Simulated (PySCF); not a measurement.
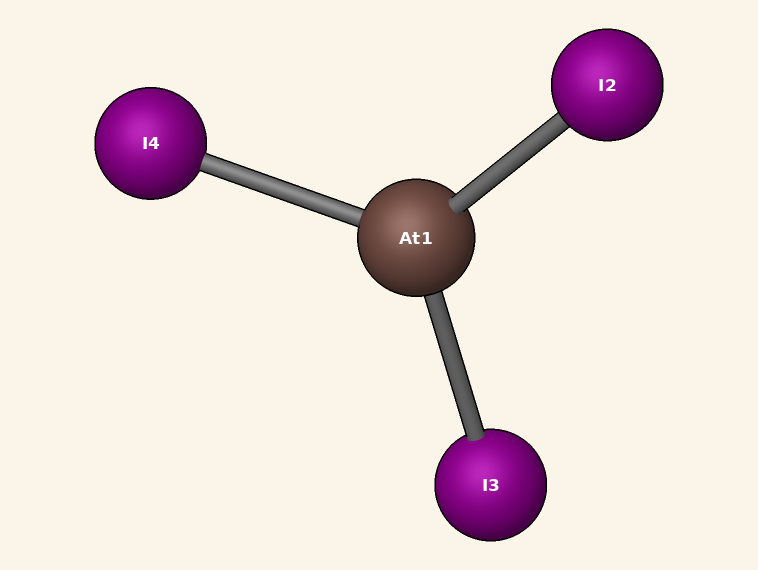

The questions are on Mulliken charges. Computed geometry: PBE0/def2-SVP with core potentials optimisation. Method: RHF-based HF, At def2-SVP with ECP60, I def2-SVP with ECP28; scalar-relativistic core potentials; density fitting (PySCF 2.14.0).

List the Mulliken charges.

```json
{"atom": "At1", "value (e)": "0.62"}
{"atom": "I2", "value (e)": "−0.21"}
{"atom": "I3", "value (e)": "−0.21"}
{"atom": "I4", "value (e)": "−0.21"}
```

Mulliken values depend strongly on the basis set and can even reverse the polarity of a bond.

Cost: the PySCF run behind this (4 atoms in its input) needed 7.4 s (wall time) on 2 threads of Arm Neoverse V1. The host was shared with other jobs.
